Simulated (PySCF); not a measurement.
Excited-state calculation, with input and output: C₃H₈B (charge −1)

- system: C₃H₈B, charge −1
- method: TDDFT PBE0/def2-SVPD, vertical, gas phase, core orbitals frozen in the response (PySCF 2.14.0)

The geometry comes from this level: GFN2-xTB.

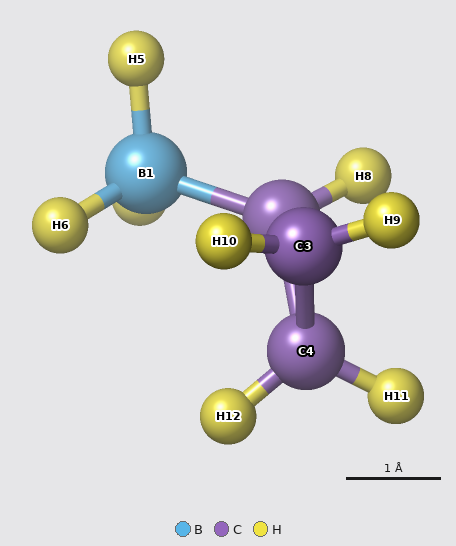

Figure 1. The structure (ball-and-stick view, seen at a tilt; atoms are numbered from 1 in the order of the input). Bond lengths as drawn: B–C 1.63 Å, B–H 1.22 to 1.23 Å, C–C 1.50 Å and C–H 1.08 to 1.09 Å.

## Key numbers

| quantity | value |
| --- | --- |
| outcome | converged |
| total energy | −143.683558 hartree |
| HOMO | −1.76 eV |
| LUMO | 4.63 eV |
| mean polarisability | 66.90 a.u. |
| lowest singlet excitation | 5.42 eV |
| hardware | 1 CPU thread, shared host |
| wall time | 22 s |
| peak memory | 0.57 GiB |

## Input file
```
{"job": {"kind": "uv", "xc": "PBE0", "basis": "def2-SVPD", "nstates": 6, "ntriplets": 2}, "charge": -1, "multiplicity": 1}
B      1.563793     0.175873     0.111817
C      0.089484    -0.209979    -0.477744
C     -1.019399    -0.727305     0.391504
C     -1.127447     0.633047    -0.230272
H      2.250850    -0.838665     0.183852
H      1.466879     0.679825     1.222778
H      2.110774     0.968660    -0.648514
H      0.099553    -0.663834    -1.472681
H     -1.688631    -1.506676     0.029762
H     -0.846907    -0.782257     1.458866
H     -1.870019     0.776709    -1.013960
H     -1.027733     1.493915     0.418565
```

The first line tells a small driver script what to run in PySCF; the rest is the geometry in Å.

Command:
```bash
OMP_NUM_THREADS=1 python <driver script> task.json out
```

## Log
```
coarse grid: 9304 points
cycle   1  E = -143.5541890301  dE =  2.630e-01  |g| = 5.249e-01  |ddm| = 4.314e+00
cycle   2  E = -143.5068744447  dE =  4.731e-02  |g| = 6.856e-01  |ddm| = 3.526e+00
cycle   3  E = -143.6584754671  dE = -1.516e-01  |g| = 7.055e-02  |ddm| = 2.482e+00
cycle   4  E = -143.6596320098  dE = -1.157e-03  |g| = 2.419e-02  |ddm| = 1.683e-01
cycle   5  E = -143.6597852984  dE = -1.533e-04  |g| = 3.689e-03  |ddm| = 5.481e-02
cycle   6  E = -143.6597885407  dE = -3.242e-06  |g| = 1.341e-03  |ddm| = 1.216e-02
final grid: 87808 points
cycle   7  E = -143.6835432852  dE = -2.882e-05  |g| = 7.289e-03  |ddm| = 1.191e-01
cycle   8  E = -143.6835341424  dE =  9.143e-06  |g| = 9.359e-03  |ddm| = 2.854e-02
cycle   9  E = -143.6835580109  dE = -2.387e-05  |g| = 3.974e-04  |ddm| = 1.445e-02
cycle  10  E = -143.6835580477  dE = -3.685e-08  |g| = 1.459e-04  |ddm| = 1.084e-03
cycle  11  E = -143.6835580528  dE = -5.036e-09  |g| = 3.695e-05  |ddm| = 3.126e-04
cycle  12  E = -143.6835580531  dE = -3.616e-10  |g| = 1.079e-05  |ddm| = 1.213e-04
```

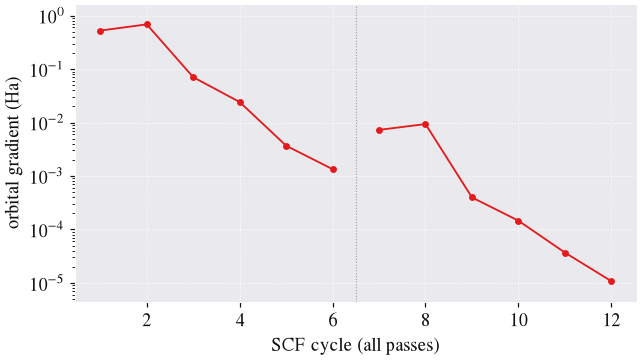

Figure 2. Convergence of the self-consistent field: orbital gradient against the SCF cycle. The dotted line marks the change from a coarse to the final integration grid. The first 6 cycles use a coarse grid, the final grid takes over at cycle 7, and the field converges after 12 cycles in all.

```
converged SCF energy = -143.6835580531

Static polarisability (au): isotropic 66.903, principal 60.830 64.908 74.971

Singlet excitations
state   eV       nm        f      main configurations
  1   5.4162    228.9   0.05248   H->L 0.96
  2   5.7300    216.4   0.05284   H-1->L 0.94
  3   5.9199    209.4   0.00895   H->L+1 0.96
  4   5.9926    206.9   0.01698   H-2->L 0.86, H-1->L+1 0.09
  5   6.1055    203.1   0.03183   H->L+2 0.94
  6   6.2657    197.9   0.00717   H->L+3 0.98

Triplet excitations (Tamm-Dancoff, eV): 5.2991 5.5993
```

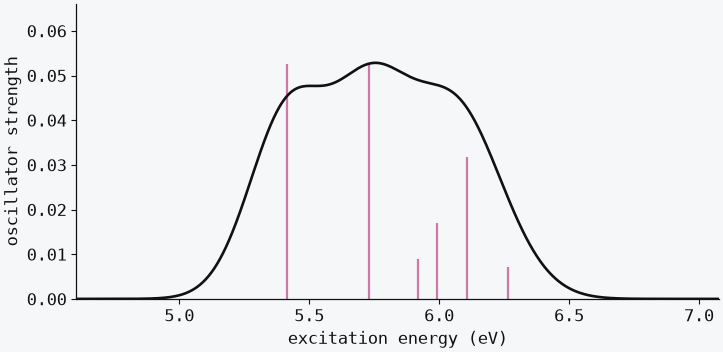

Figure 3. Computed excitations as sticks (degenerate states added up, dark ones marked on the axis), with a Gaussian envelope of 0.35 eV full width at half maximum, scaled to the tallest. Of the 6 states the lowest lies at 5.42 eV (f = 0.052); the strongest line is at 5.73 eV, or 216 nm (f = 0.053).

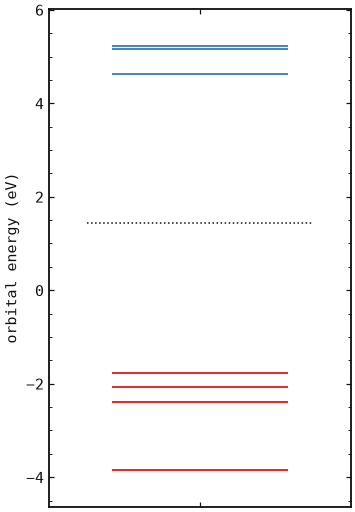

Figure 4. Orbital energies near the frontier; the dotted line parts filled from empty levels, and levels within 0.02 eV of each other stand side by side. Highest filled −1.76 eV, lowest empty 4.63 eV, 6.39 eV apart.

Hardware: one thread of AMD EPYC 7571. The machine was shared with other jobs.
